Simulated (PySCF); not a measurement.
# CH₃B₂F₃O₂: NMR shifts at several levels of theory, part 2 of 2

PySCF 2.14.0. Atoms count from 0. The steps go on from the part before.

### 9 Nuclear shieldings: PBE0/pcSseg-1

Job settings and geometry (Å):

```
{"job": {"kind": "nmr", "xc": "PBE0", "basis": "pcSseg-1", "pop": false}, "charge": 0, "multiplicity": 1}
B      2.695221     0.310468    -0.045027
O      1.430497    -0.084231    -0.233184
B      0.161013    -0.460025    -0.350323
O     -0.786483     0.411645     0.147092
C     -2.104097     0.149650     0.088440
F     -2.526472     0.039030    -1.169253
F     -2.409346    -0.981454     0.720472
F     -2.761566     1.139364     0.662988
H      3.224075     0.972632    -0.906712
H      3.258380    -0.017850     0.973471
H     -0.146658    -1.503333    -0.861963
```

Method: GIAO PBE0/pcSseg-1 NMR shielding, non-relativistic, gas phase.

The program printed:

```text
coarse grid: 10552 points
cycle   1  E = -538.8147431206  dE =  1.401e+00  |g| = 1.156e+00  |ddm| = 2.779e+00
cycle   2  E = -538.5562898838  dE =  2.585e-01  |g| = 1.733e+00  |ddm| = 1.302e+00
cycle   3  E = -539.0339796549  dE = -4.777e-01  |g| = 1.322e-01  |ddm| = 8.383e-01
cycle   4  E = -539.0361991760  dE = -2.220e-03  |g| = 7.540e-02  |ddm| = 1.058e-01
cycle   5  E = -539.0371228378  dE = -9.237e-04  |g| = 6.683e-03  |ddm| = 3.458e-02
cycle   6  E = -539.0371297340  dE = -6.896e-06  |g| = 3.664e-03  |ddm| = 6.573e-03
cycle   7  E = -539.0371319282  dE = -2.194e-06  |g| = 7.508e-04  |ddm| = 2.161e-03
final grid: 106968 points
cycle   8  E = -539.1207926386  dE = -4.992e-05  |g| = 9.227e-03  |ddm| = 1.827e-02
cycle   9  E = -539.1207784594  dE =  1.418e-05  |g| = 1.324e-02  |ddm| = 1.005e-02
cycle  10  E = -539.1208068213  dE = -2.836e-05  |g| = 8.765e-04  |ddm| = 6.384e-03
cycle  11  E = -539.1208069696  dE = -1.483e-07  |g| = 3.668e-04  |ddm| = 8.076e-04
cycle  12  E = -539.1208069893  dE = -1.976e-08  |g| = 7.915e-05  |ddm| = 1.908e-04
cycle  13  E = -539.1208069905  dE = -1.120e-09  |g| = 3.598e-05  |ddm| = 6.835e-05
cycle  14  E = -539.1208069906  dE = -1.863e-10  |g| = 6.200e-06  |ddm| = 1.837e-05
converged SCF energy = -539.1208069906

GIAO shielding tensors (ppm)
atom      isotropic    diamagn.    paramagn.     s11        s22        s33       span
  0 B       55.544     194.806    -139.262      2.045     58.351    106.234    104.189
  1 O       56.329     391.165    -334.836    -41.382     52.890    157.479    198.861
  2 B       79.368     199.291    -119.924     65.133     72.223    100.747     35.614
  3 O      127.125     398.692    -271.567     57.144    142.685    181.546    124.402
  4 C       57.535     237.860    -180.325     55.500     56.689     60.415      4.915
  5 F      236.923     471.118    -234.196    174.785    185.579    350.403    175.618
  6 F      237.143     471.680    -234.537    176.252    185.111    350.068    173.816
  7 F      249.175     468.185    -219.010    192.019    206.476    349.030    157.011
  8 H       25.826      28.882      -3.057     25.179     25.699     26.599      1.419
  9 H       25.809      29.134      -3.325     25.154     25.673     26.601      1.447
 10 H       26.371      30.003      -3.633     23.540     26.298     29.274      5.734
```

It took 19 s on 1 thread of Arm Neoverse N1, shared host; peak memory 0.86 GiB.

In short: δ C4 126.9, B0 45.2, B2 21.4, O1 278.2, H8 5.45, H10 4.90 ppm (means over like atoms).

### 10 NMR shieldings: BLYP/pcSseg-1

Settings changed since step 9:

```diff
@@ -1,2 +1,2 @@
-{"job": {"kind": "nmr", "xc": "PBE0", "basis": "pcSseg-1", "pop": false}, "charge": 0, "multiplicity": 1}
+{"job": {"kind": "nmr", "xc": "BLYP", "basis": "pcSseg-1", "pop": false}, "charge": 0, "multiplicity": 1}
 B      2.695221     0.310468    -0.045027
```

With the program's defaults for keys left out, this is: GIAO BLYP/pcSseg-1 NMR shielding, non-relativistic, gas phase.

The program printed:

```text
coarse grid: 10552 points
cycle   1  E = -539.2016880584  dE =  1.319e+00  |g| = 1.355e+00  |ddm| = 2.841e+00
cycle   2  E = -538.1375966906  dE =  1.064e+00  |g| = 2.812e+00  |ddm| = 1.987e+00
cycle   3  E = -539.4630637567  dE = -1.325e+00  |g| = 4.038e-01  |ddm| = 1.540e+00
cycle   4  E = -539.4898016868  dE = -2.674e-02  |g| = 1.460e-01  |ddm| = 2.829e-01
cycle   5  E = -539.4928988554  dE = -3.097e-03  |g| = 4.015e-02  |ddm| = 8.093e-02
cycle   6  E = -539.4931461937  dE = -2.473e-04  |g| = 1.721e-02  |ddm| = 3.046e-02
cycle   7  E = -539.4931922377  dE = -4.604e-05  |g| = 3.858e-03  |ddm| = 1.045e-02
cycle   8  E = -539.4931950331  dE = -2.795e-06  |g| = 7.201e-04  |ddm| = 2.563e-03
final grid: 106968 points
cycle   9  E = -539.6056482904  dE = -7.200e-05  |g| = 8.033e-03  |ddm| = 2.112e-02
cycle  10  E = -539.6056287386  dE =  1.955e-05  |g| = 1.428e-02  |ddm| = 9.738e-03
cycle  11  E = -539.6056572699  dE = -2.853e-05  |g| = 1.337e-03  |ddm| = 6.309e-03
cycle  12  E = -539.6056575687  dE = -2.988e-07  |g| = 5.612e-04  |ddm| = 1.099e-03
cycle  13  E = -539.6056576205  dE = -5.179e-08  |g| = 1.103e-04  |ddm| = 3.073e-04
cycle  14  E = -539.6056576228  dE = -2.360e-09  |g| = 3.847e-05  |ddm| = 8.546e-05
cycle  15  E = -539.6056576231  dE = -2.379e-10  |g| = 1.564e-05  |ddm| = 3.392e-05
converged SCF energy = -539.6056576231

GIAO shielding tensors (ppm)
atom      isotropic    diamagn.    paramagn.     s11        s22        s33       span
  0 B       49.186     195.077    -145.891     -3.174     51.312     99.419    102.593
  1 O       32.797     391.420    -358.623    -68.540     27.667    139.264    207.804
  2 B       73.410     199.471    -126.061     60.497     64.790     94.942     34.446
  3 O      109.386     399.766    -290.380     40.177    122.554    165.429    125.252
  4 C       41.888     238.982    -197.094     39.745     40.349     45.570      5.824
  5 F      220.500     472.539    -252.039    156.803    167.985    336.710    179.907
  6 F      220.702     473.123    -252.421    158.467    167.250    336.388    177.921
  7 F      233.811     469.305    -235.494    176.779    190.701    333.952    157.173
  8 H       25.921      29.170      -3.249     25.373     25.770     26.620      1.246
  9 H       25.900      29.436      -3.536     25.341     25.730     26.630      1.289
 10 H       26.422      30.617      -4.195     23.798     26.122     29.345      5.546
```

It took 26 s on 1 thread of Arm Neoverse N1, shared host; peak memory 0.75 GiB.

Key values: δ C4 133.4, B0 43.7, B2 19.4, O1 300.9, H8 5.45, H10 4.94 ppm (means over like atoms).

### 11 NMR shieldings: PBE0/6-31G

Settings changed since step 10:

```diff
@@ -1,2 +1,2 @@
-{"job": {"kind": "nmr", "xc": "BLYP", "basis": "pcSseg-1", "pop": false}, "charge": 0, "multiplicity": 1}
+{"job": {"kind": "nmr", "xc": "PBE0", "basis": "6-31G", "pop": true}, "charge": 0, "multiplicity": 1}
 B      2.695221     0.310468    -0.045027
```

Level: GIAO PBE0/6-31G NMR shielding, non-relativistic, gas phase.

The program printed:

```text
coarse grid: 10552 points
cycle   1  E = -538.7461962287  dE =  1.593e+00  |g| = 1.130e+00  |ddm| = 3.283e+00
cycle   2  E = -538.4709328845  dE =  2.753e-01  |g| = 1.710e+00  |ddm| = 2.002e+00
cycle   3  E = -539.0048031257  dE = -5.339e-01  |g| = 1.451e-01  |ddm| = 1.196e+00
cycle   4  E = -539.0084361078  dE = -3.633e-03  |g| = 4.737e-02  |ddm| = 1.250e-01
cycle   5  E = -539.0088300564  dE = -3.939e-04  |g| = 6.613e-03  |ddm| = 2.902e-02
cycle   6  E = -539.0088386663  dE = -8.610e-06  |g| = 2.689e-03  |ddm| = 7.487e-03
final grid: 106968 points
cycle   7  E = -538.9910934789  dE = -1.385e-05  |g| = 8.921e-03  |ddm| = 1.754e-02
cycle   8  E = -538.9910788675  dE =  1.461e-05  |g| = 1.298e-02  |ddm| = 1.392e-02
cycle   9  E = -538.9911079225  dE = -2.906e-05  |g| = 1.200e-03  |ddm| = 8.320e-03
cycle  10  E = -538.9911082114  dE = -2.889e-07  |g| = 2.581e-04  |ddm| = 1.008e-03
cycle  11  E = -538.9911082243  dE = -1.289e-08  |g| = 4.111e-05  |ddm| = 1.998e-04
cycle  12  E = -538.9911082247  dE = -4.046e-10  |g| = 1.124e-05  |ddm| = 5.259e-05
converged SCF energy = -538.9911082247

GIAO shielding tensors (ppm)
atom      isotropic    diamagn.    paramagn.     s11        s22        s33       span
  0 B       72.303     194.153    -121.850     19.039     80.170    117.700     98.661
  1 O       71.372     401.260    -329.888    -19.764     72.914    160.966    180.730
  2 B       95.101     196.856    -101.755     81.805     91.705    111.792     29.987
  3 O      142.929     403.513    -260.584     74.493    155.813    198.480    123.987
  4 C       74.101     237.915    -163.814     71.511     71.797     78.996      7.485
  5 F      245.869     472.822    -226.953    185.274    195.591    356.743    171.469
  6 F      246.244     473.453    -227.209    186.731    195.249    356.751    170.020
  7 F      257.245     471.169    -213.924    200.698    216.093    354.945    154.247
  8 H       26.126      28.825      -2.699     25.803     26.075     26.500      0.697
  9 H       26.115      29.002      -2.887     25.805     26.068     26.472      0.667
 10 H       26.841      28.919      -2.078     24.254     26.376     29.892      5.638
```

It took 10 s on 1 thread of Arm Neoverse N1, shared host; peak memory 0.55 GiB.

Key values: δ C4 125.4, B0 40.9, B2 18.1, O1 247.1, H8 6.49, H10 5.77 ppm (means over like atoms).

### 12 Shielding tensors: PBE0/STO-3G

Settings changed since step 11:

```diff
@@ -1,2 +1,2 @@
-{"job": {"kind": "nmr", "xc": "PBE0", "basis": "6-31G", "pop": true}, "charge": 0, "multiplicity": 1}
+{"job": {"kind": "nmr", "xc": "PBE0", "basis": "STO-3G", "pop": true}, "charge": 0, "multiplicity": 1}
 B      2.695221     0.310468    -0.045027
```

Method: GIAO PBE0/STO-3G NMR shielding, non-relativistic, gas phase.

The program printed:

```text
coarse grid: 10552 points
cycle   1  E = -531.4815484478  dE =  1.630e+00  |g| = 9.799e-01  |ddm| = 4.341e+00
cycle   2  E = -531.4348118256  dE =  4.674e-02  |g| = 1.153e+00  |ddm| = 2.412e+00
cycle   3  E = -531.7669925546  dE = -3.322e-01  |g| = 2.143e-01  |ddm| = 1.313e+00
cycle   4  E = -531.7798536871  dE = -1.286e-02  |g| = 3.075e-02  |ddm| = 2.762e-01
cycle   5  E = -531.7800698657  dE = -2.162e-04  |g| = 1.282e-02  |ddm| = 4.641e-02
cycle   6  E = -531.7801179018  dE = -4.804e-05  |g| = 7.907e-04  |ddm| = 1.690e-02
cycle   7  E = -531.7801181458  dE = -2.441e-07  |g| = 2.207e-04  |ddm| = 1.665e-03
final grid: 106968 points
cycle   8  E = -531.7210443112  dE = -7.221e-06  |g| = 7.765e-03  |ddm| = 1.896e-02
cycle   9  E = -531.7210353758  dE =  8.935e-06  |g| = 9.748e-03  |ddm| = 1.932e-02
cycle  10  E = -531.7210614784  dE = -2.610e-05  |g| = 8.961e-04  |ddm| = 1.095e-02
cycle  11  E = -531.7210617112  dE = -2.328e-07  |g| = 1.998e-04  |ddm| = 1.264e-03
cycle  12  E = -531.7210617220  dE = -1.077e-08  |g| = 3.683e-05  |ddm| = 2.534e-04
cycle  13  E = -531.7210617223  dE = -3.349e-10  |g| = 1.299e-05  |ddm| = 5.037e-05
converged SCF energy = -531.7210617223

GIAO shielding tensors (ppm)
atom      isotropic    diamagn.    paramagn.     s11        s22        s33       span
  0 B       86.992     198.801    -111.809     49.381     78.610    132.984     83.604
  1 O      192.852     385.152    -192.300     -8.107    250.244    336.419    344.526
  2 B      108.504     203.056     -94.552     90.199    108.416    126.896     36.697
  3 O      273.952     381.060    -107.109    147.886    290.851    383.119    235.233
  4 C      135.319     254.830    -119.511    125.623    138.474    141.859     16.236
  5 F      382.575     453.972     -71.397    366.372    378.814    402.538     36.166
  6 F      382.402     454.318     -71.916    366.670    377.759    402.779     36.109
  7 F      399.702     452.066     -52.364    363.516    416.999    418.590     55.074
  8 H       27.438      30.200      -2.762     27.120     27.416     27.778      0.657
  9 H       27.451      30.465      -3.014     27.118     27.432     27.804      0.686
 10 H       28.391      31.706      -3.315     25.887     27.299     31.989      6.102
```

Wall time 5.7 s (1 thread of Arm Neoverse N1, shared host); peak memory 0.56 GiB.

Key values: δ C4 99.4, B0 41.8, B2 20.2, O1 148.9, H8 5.16, H10 4.21 ppm (means over like atoms).

### 13 Side by side: NMR shifts

Shifts (ppm) of some atoms, chosen among heavy atoms and hydrogens apart, means over like atoms, with basis size and wall time:

| run | C4 | H8 | H10 | B0 | O1 | O3 | F5 | functions | time |
| --- | --- | --- | --- | --- | --- | --- | --- | --- | --- |
| HF/pcSseg-1 | 109.0 | 4.98 | 4.49 | 43.9 | 216.3 | 169.4 | -31.5 | 151 | 9.5 s |
| BP86/pcSseg-1 | 132.2 | 5.55 | 5.02 | 43.3 | 295.2 | 219.1 | -82.0 | 151 | 26 s |
| PBE/pcSseg-1 | 132.1 | 5.59 | 5.04 | 44.2 | 302.0 | 222.5 | -81.3 | 151 | 27 s |
| LC-wPBE/pcSseg-1 | 129.7 | 5.40 | 4.88 | 46.9 | 264.8 | 201.3 | -40.5 | 151 | 33 s |
| B3LYP/pcSseg-1 | 129.1 | 5.35 | 4.84 | 45.0 | 282.9 | 212.6 | -65.1 | 151 | 18 s |
| CAM-B3LYP/pcSseg-1 | 129.1 | 5.37 | 4.86 | 47.1 | 280.3 | 211.7 | -51.8 | 151 | 25 s |
| PBE0/pcSseg-1 | 126.9 | 5.45 | 4.90 | 45.2 | 278.2 | 207.4 | -63.8 | 151 | 19 s |
| BLYP/pcSseg-1 | 133.4 | 5.45 | 4.94 | 43.7 | 300.9 | 224.3 | -79.5 | 151 | 26 s |
| PBE0/6-31G | 125.4 | 6.49 | 5.77 | 40.9 | 247.1 | 175.6 | -72.4 | 78 | 10 s |
| PBE0/STO-3G | 99.4 | 5.16 | 4.21 | 41.8 | 148.9 | 67.8 | -83.8 | 43 | 5.7 s |

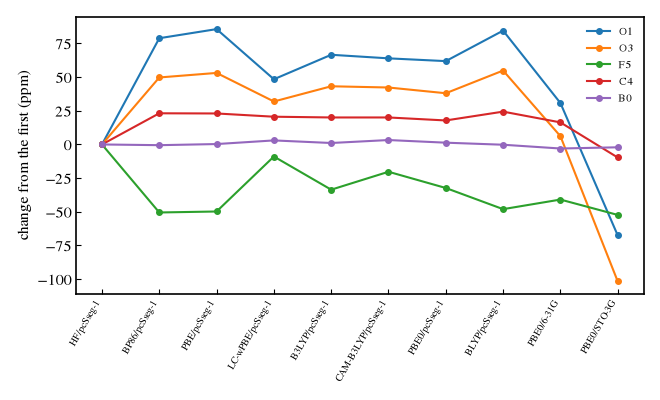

How five of the tabulated atoms move from run to run.

### 14 What came out

The summary covers parts 1 to 2.

| quantity | value |
| --- | --- |
| rotational constants (main isotopes) | 5.06, 1.01, 0.99 GHz |
| ¹³C shifts against TMS (HF/pcSseg-1) | 109.0 ppm |
| ¹H shifts against TMS (HF/pcSseg-1, means over atoms taken as alike) | 4.98, 4.49 ppm |
| ¹¹B shifts against BF3·OEt2 (HF/pcSseg-1) | 43.9, 23.8 ppm |
| ¹⁷O shifts against H2O (HF/pcSseg-1) | 216.3, 169.4 ppm |
| ¹⁹F shifts against CFCl3 (HF/pcSseg-1, means over atoms taken as alike) | -31.5 ppm |
| range of the shift of O1 (minimal bases aside) | 216.3 to 302.0 ppm |
| property runs in this session | 10, of which 0 failed and 1 gave unsound results |

What this shows: Single values in the summary come from the first sound run of each kind (HF/pcSseg-1), which need not be the best level. The start of the PBE0/def2-SVP relaxation was shaken at random by about 0.01 Å, so part of the energy gained, and of the first lengths quoted, undoes that. Relaxing lowered the energy by 0.124 eV in 8 steps; the close pair that moved most is B0–H9, from 1.164 to 1.209 Å. Leaving out the minimal-basis runs, which are unusable for shieldings: In ppm, O1 moves most: its shift spreads over 85.7 ppm, from 216.3 (HF/pcSseg-1) to 302.0 (PBE/pcSseg-1).
